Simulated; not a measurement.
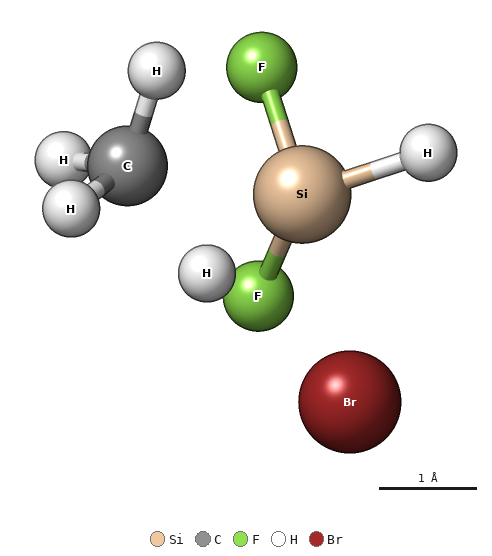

Figure 1. The starting structure (ball-and-stick view, seen at a tilt). Bond lengths as drawn: C–H 1.08 to 1.09 Å, F–Si 1.59 to 1.62 Å and H–Si 1.43 Å.

# Run report: CH5BrF2Si, geometry relaxation (part 1 of 2)

System: CH5BrF2Si.
Method: RKS r2SCAN/def2-SVP.

The input holds or restrains some coordinates. It belongs to a series of runs on one base structure; here: pulled along the bonds that form and break, towards end B.

Input:
```yaml
crystal:
  periodic: [false, false, false]
  atoms:
    - { symbol: Si, position_ang: [-0.6669, -0.6669, -0.4479] }
    - { symbol: C, position_ang: [0.7972, 0.3964, 0.7629] }
    - { symbol: F, position_ang: [0.1309, -1.0069, -1.7793] }
    - { symbol: F, position_ang: [-0.2441, -2.0187, 0.3334] }
    - { symbol: H, position_ang: [-2.0688, -0.6909, -0.1563] }
    - { symbol: H, position_ang: [0.0994, 1.0265, -0.2618] }
    - { symbol: Br, position_ang: [-1.2124, 1.7202, -1.5923] }
    - { symbol: H, position_ang: [0.3135, 0.1406, 1.6959] }
    - { symbol: H, position_ang: [1.243, 1.3836, 0.9118] }
    - { symbol: H, position_ang: [1.6083, -0.2838, 0.5334] }
basis:
  gaussian: { orbitals: def2-SVP }
hamiltonian:
  xc: r2scan
relax:
  f_tol: 0.15
  max_steps: 25
  restrain:
    - { distance: [0, 6], at: 2.31, k: 30.0 }
    - { distance: [5, 1], at: 1.07, k: 30.0 }
    - { distance: [0, 1], at: 3.17, k: 30.0 }
    - { distance: [5, 6], at: 2.81, k: 30.0 }
```

Hardware: 4 threads of Arm Neoverse N1, 16 GiB of memory available, shared host.

Command:
```bash
dft run input.yaml --threads 4 --pin off --max-ram 5120MiB --backend cpu --events-out ev --progress --plain --runs-dir out
```

The program's output:
```
The last accepted step is kept in [file] (removed where the run ends without a failure and the disk answers)
Engine: dft, aarch64-unknown-linux-gnu
Functional definition: r2SCAN
  parameter k0 = 0.174
  parameter k1 = 0.065
  parameter a1 = 4.9479
  exchange = r2scan_x(k0 = k0, k1 = k1, a1 = a1)
  correlation = r2scan_c
1285 factors; their error is unknown
mean field evaluation 1: about -84452.0269 eV, gradient 5.6e1 eV
mean field evaluation 2: about -84444.4266 eV, gradient 8.3e1 eV
mean field evaluation 4: about -84458.2180 eV, gradient 3.5e0 eV
mean field evaluation 8: about -84458.2410 eV, gradient 6.5e-2 eV
mean field evaluation 16: about -84458.1296 eV, gradient 1.2e-4 eV
mean field -84458.12964168 eV, -3103.7790165552 hartree, gradient 1.6e-5 eV, S^2 0.000000; 0 other end points of the search recorded, 0 dependent functions left out
the calculation of the forces begins
reference -84458.12965009 eV, -3103.7790168643 hartree; 39, 39 occupied and 78, 78 virtual orbitals, 1285 factors
relax step   1: F+E_penalty+E_count = -84458.12964168 eV  Δ(F+E_penalty+E_count) = +0.000e0 eV  max|allowed force component| = 1.337e0 eV/Å  E_restraint = 28.65308714 eV  max|allowed force component, restraints' pulls added| = 2.417e1 eV/Å  Δτ_max = 0.0000 Å  (28 SCF iters, accepted)
  distance Si 0 - Br 6 = 2.7029 Å
  distance H 5 - C 1 = 1.3907 Å
  distance Si 0 - C 1 = 2.1772 Å
  distance H 5 - Br 6 = 1.9931 Å
these checks for a lower state are left out or cut short: starts, cluster_reference, orbital_swaps, neighbouring_geometries, increment
1285 factors; their error is unknown
mean field -84458.03955702 eV, -3103.7757060051 hartree, gradient 2.4e-5 eV, S^2 0.000000; 0 other end points of the search recorded, 0 dependent functions left out
[... from here on the field's lines of each further geometry are left out, up to the last ...]
relax step   2: F+E_penalty+E_count = -84458.03955702 eV  Δ(F+E_penalty+E_count) = +9.008e-2 eV  max|allowed force component| = 2.864e0 eV/Å  E_restraint = 14.45081560 eV  max|allowed force component, restraints' pulls added| = 1.631e1 eV/Å  Δτ_max = 0.1985 Å  (34 SCF iters, accepted)
relax step   3: F+E_penalty+E_count = -84457.95093629 eV  Δ(F+E_penalty+E_count) = +8.862e-2 eV  max|allowed force component| = 3.983e0 eV/Å  E_restraint = 5.02127261 eV  max|allowed force component, restraints' pulls added| = 9.425e0 eV/Å  Δτ_max = 0.1949 Å  (35 SCF iters, accepted)
relax step   4: F+E_penalty+E_count = -84458.25328918 eV  Δ(F+E_penalty+E_count) = -3.024e-1 eV  max|allowed force component| = 2.806e0 eV/Å  E_restraint = 0.41849602 eV  max|allowed force component, restraints' pulls added| = 2.138e0 eV/Å  Δτ_max = 0.1947 Å  (35 SCF iters, accepted)
relax step   5: F+E_penalty+E_count = -84459.04505012 eV  Δ(F+E_penalty+E_count) = -7.918e-1 eV  max|allowed force component| = 1.846e0 eV/Å  E_restraint = 0.02191664 eV  max|allowed force component, restraints' pulls added| = 1.425e0 eV/Å  Δτ_max = 0.1934 Å  (35 SCF iters, accepted)
relax step   6: F+E_penalty+E_count = -84459.32341167 eV  Δ(F+E_penalty+E_count) = -2.784e-1 eV  max|allowed force component| = 1.457e0 eV/Å  E_restraint = 0.01478333 eV  max|allowed force component, restraints' pulls added| = 1.532e0 eV/Å  Δτ_max = 0.1924 Å  (30 SCF iters, accepted)
relax step   7: F+E_penalty+E_count = -84459.77714514 eV  Δ(F+E_penalty+E_count) = -4.537e-1 eV  max|allowed force component| = 9.992e-1 eV/Å  E_restraint = 0.02183806 eV  max|allowed force component, restraints' pulls added| = 8.431e-1 eV/Å  Δτ_max = 0.1927 Å  (27 SCF iters, accepted)
relax step   8: F+E_penalty+E_count = -84460.04359417 eV  Δ(F+E_penalty+E_count) = -2.664e-1 eV  max|allowed force component| = 1.238e0 eV/Å  E_restraint = 0.03773019 eV  max|allowed force component, restraints' pulls added| = 4.198e-1 eV/Å  Δτ_max = 0.2000 Å  (35 SCF iters, accepted)
relax step   9: F+E_penalty+E_count = -84460.12427716 eV  Δ(F+E_penalty+E_count) = -8.068e-2 eV  max|allowed force component| = 1.139e0 eV/Å  E_restraint = 0.05492237 eV  max|allowed force component, restraints' pulls added| = 7.528e-1 eV/Å  Δτ_max = 0.1947 Å  (35 SCF iters, accepted)
relax step  10: F+E_penalty+E_count = -84460.23977578 eV  Δ(F+E_penalty+E_count) = -1.155e-1 eV  max|allowed force component| = 1.138e0 eV/Å  E_restraint = 0.06739103 eV  max|allowed force component, restraints' pulls added| = 6.040e-1 eV/Å  Δτ_max = 0.1920 Å  (28 SCF iters, accepted)
relax step  11: F+E_penalty+E_count = -84460.33774373 eV  Δ(F+E_penalty+E_count) = -9.797e-2 eV  max|allowed force component| = 1.454e0 eV/Å  E_restraint = 0.04587631 eV  max|allowed force component, restraints' pulls added| = 6.489e-1 eV/Å  Δτ_max = 0.1981 Å  (29 SCF iters, accepted)
relax step  12: F+E_penalty+E_count = -84460.44996057 eV  Δ(F+E_penalty+E_count) = -1.122e-1 eV  max|allowed force component| = 1.127e0 eV/Å  E_restraint = 0.03338036 eV  max|allowed force component, restraints' pulls added| = 5.514e-1 eV/Å  Δτ_max = 0.1948 Å  (28 SCF iters, accepted)
relax step  13: F+E_penalty+E_count = -84460.56605527 eV  Δ(F+E_penalty+E_count) = -1.161e-1 eV  max|allowed force component| = 1.123e0 eV/Å  E_restraint = 0.02573535 eV  max|allowed force component, restraints' pulls added| = 6.168e-1 eV/Å  Δτ_max = 0.2000 Å  (35 SCF iters, accepted)
relax step  14: F+E_penalty+E_count = -84460.63399590 eV  Δ(F+E_penalty+E_count) = -6.794e-2 eV  max|allowed force component| = 1.088e0 eV/Å  E_restraint = 0.02498457 eV  max|allowed force component, restraints' pulls added| = 4.021e-1 eV/Å  Δτ_max = 0.2000 Å  (28 SCF iters, accepted)
relax step  15: F+E_penalty+E_count = -84460.66160255 eV  Δ(F+E_penalty+E_count) = -2.761e-2 eV  max|allowed force component| = 1.020e0 eV/Å  E_restraint = 0.02699940 eV  max|allowed force component, restraints' pulls added| = 1.665e-1 eV/Å  Δτ_max = 0.1699 Å  (29 SCF iters, accepted)
the calculation of the forces begins
reference -84460.66329258 eV, -3103.8721265085 hartree; 39, 39 occupied and 78, 78 virtual orbitals, 1285 factors
relax step  16: F+E_penalty+E_count = -84460.66328338 eV  Δ(F+E_penalty+E_count) = -1.681e-3 eV  max|allowed force component| = 1.030e0 eV/Å  E_restraint = 0.02707293 eV  max|allowed force component, restraints' pulls added| = 2.222e-2 eV/Å  Δτ_max = 0.0305 Å  (29 SCF iters, accepted)
```

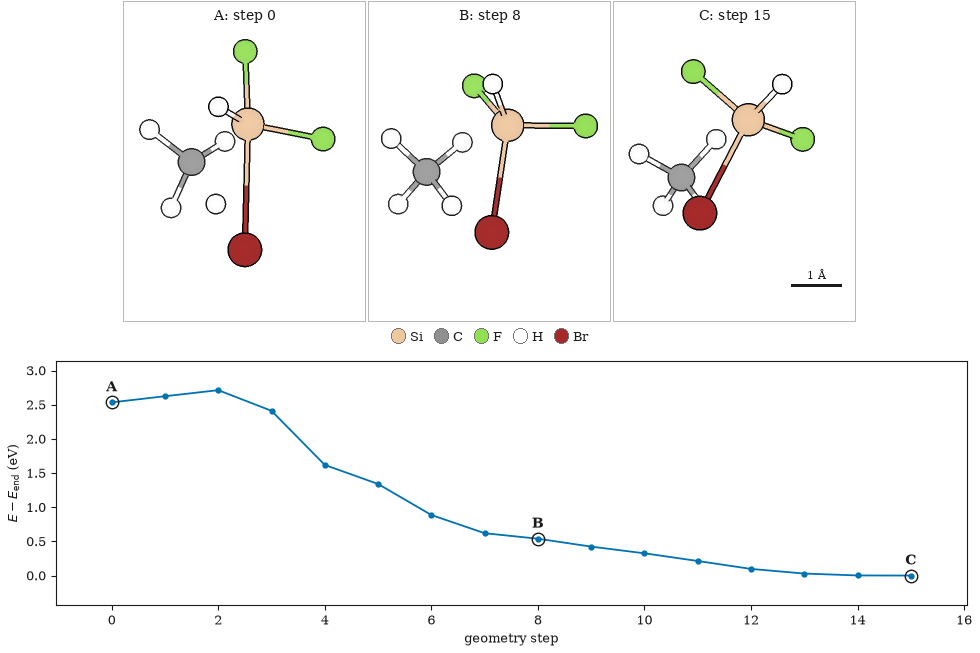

Figure 2. Frames of the restrained relaxation (ball-and-stick view, seen at a tilt) above the curves, on which the letters mark them (the first geometry is step 0 here and step 1 in the log).

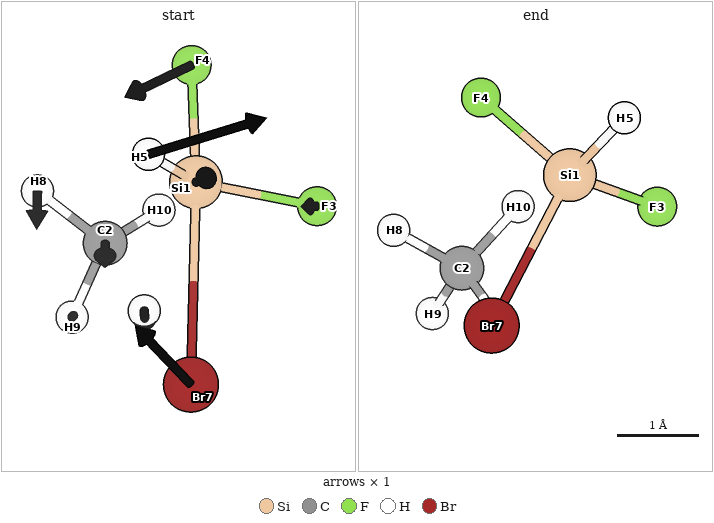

Figure 3. Before (left) and after (right) the restrained relaxation, at one scale (ball-and-stick view, seen at a tilt). The black arrows give the displacements, at true length. H5 moves most after the best rigid fit: 1.60 Å. Largest moves by element: H 1.60 Å, F 1.13 Å, Br 1.11 Å, Si 0.62 Å, C 0.49 Å. Distances before and after: Si1–Br7 2.703 → 2.274 Å, C2–H6 1.391 → 1.084 Å, Si1–H5 1.432 → 1.472 Å, Si1–F3 1.589 → 1.605 Å. New bonds form: C2–H6 (1.39 → 1.08 Å). Among the angles that change: F4–Si1–Br7 174.5° → 110.5°, H5–Si1–Br7 84.5° → 109.0°, F3–Si1–Br7 86.3° → 110.1°. Over 15 geometry steps the energy falls by 2.534 eV. Largest force component: 1.3 eV/Å at the start, 1 eV/Å at the end. (Atoms are counted from 1 in the order of the input.)

```
  distance Si 0 - Br 6 = 2.2736 Å
  distance H 5 - C 1 = 1.0841 Å
  distance Si 0 - C 1 = 3.1864 Å
  distance H 5 - Br 6 = 2.8136 Å
1285 factors; their error is unknown
mean field -84460.66328338 eV, -3103.8721261704 hartree, gradient 1.1e-5 eV, S^2 0.000000; 1 other end points of the search recorded, 0 dependent functions left out
the calculation of the forces begins
reference -84460.66329258 eV, -3103.8721265085 hartree; 39, 39 occupied and 78, 78 virtual orbitals, 1285 factors
Total energy: -84460.66329258 eV, -3103.8721265085 hartree
Atom 0 at    -1.193915    -0.777399    -0.768338 Å, force    -0.660485     0.839572    -0.311409 eV/Å
Atom 1 at     1.212128     0.638958     0.767207 Å, force     0.519331     0.036244     0.591223 eV/Å
Atom 2 at     0.209510    -0.991448    -1.516123 Å, force     0.007440    -0.002418     0.000522 eV/Å
Atom 3 at    -1.061335    -1.210325     0.771331 Å, force    -0.011597    -0.000062    -0.017054 eV/Å
Atom 4 at    -2.204943    -1.628242    -1.416767 Å, force    -0.005628    -0.005409     0.014275 eV/Å
Atom 5 at     0.842055     1.089992    -0.146547 Å, force    -0.043727     0.164905    -0.328999 eV/Å
Atom 6 at    -1.843116     1.395594    -0.929494 Å, force     0.194769    -1.030110     0.045824 eV/Å
Atom 7 at     0.424659     0.629118     1.529874 Å, force    -0.001762    -0.001731     0.003323 eV/Å
Atom 8 at     2.057640     1.237292     1.134930 Å, force     0.002857    -0.000150     0.000453 eV/Å
Atom 9 at     1.557418    -0.383440     0.573728 Å, force    -0.001198    -0.000840     0.001843 eV/Å
Dipole moment:    -0.141397    -0.127784    -0.084013 e Å
```

Trajectory as extended XYZ (Å, eV, eV/Å), 16 frames, from step=1 to step=16:
```
10
Properties=species:S:1:pos:R:3:forces:R:3 step=1 energy=-84458.12964
Si   -0.6669   -0.6669   -0.4479    1.0003   0.7703   0.0359
C     0.7972    0.3964    0.7629   -0.9958   0.5215  -1.3370
F     0.1309   -1.0069   -1.7793    0.1612   0.0226  -0.9748
F    -0.2441   -2.0187    0.3334    0.1105  -0.3086   0.6859
H    -2.0688   -0.6909   -0.1563   -0.7382   0.2461   0.1143
H     0.0994    1.0265   -0.2618    0.1142  -0.6165   0.7214
Br   -1.2124    1.7202   -1.5923    0.4987  -0.5075   0.6232
H     0.3135    0.1406    1.6959   -0.4012  -0.1561   0.5212
H     1.2430    1.3836    0.9118   -0.0315   0.4484  -0.1197
H     1.6083   -0.2838    0.5334    0.2818  -0.4201  -0.2702
10
Properties=species:S:1:pos:R:3:forces:R:3 step=2 energy=-84458.03956
Si   -0.7772   -0.6832   -0.5608    2.2455   0.8753   0.1621
C     0.8781    0.4712    0.8235   -2.3270  -2.2720  -1.9577
F     0.1338   -1.0108   -1.8068    0.3258  -0.2480  -1.2264
F    -0.2545   -1.9935    0.3234   -0.3310   1.0477  -0.0959
H    -2.0963   -0.6912   -0.1594   -2.1371  -0.0810   0.4973
H     0.2209    0.9501   -0.1247    0.4100  -1.4784   1.2635
Br   -1.2933    1.6788   -1.6501    0.2184  -1.0473   0.5708
H     0.3138    0.1446    1.7018   -0.1146   0.2121   0.0859
H     1.2603    1.4166    0.9197    1.5720   2.8641   0.8161
H     1.6146   -0.2826    0.5333    0.1380   0.1276  -0.1157
```

Time and hardware: the r2SCAN/def2-SVP relaxation behind this (10 atoms in its input) took 70 s of wall time on 4 threads of Arm Neoverse N1. The machine was shared, so the time is rough. The program was a development build.
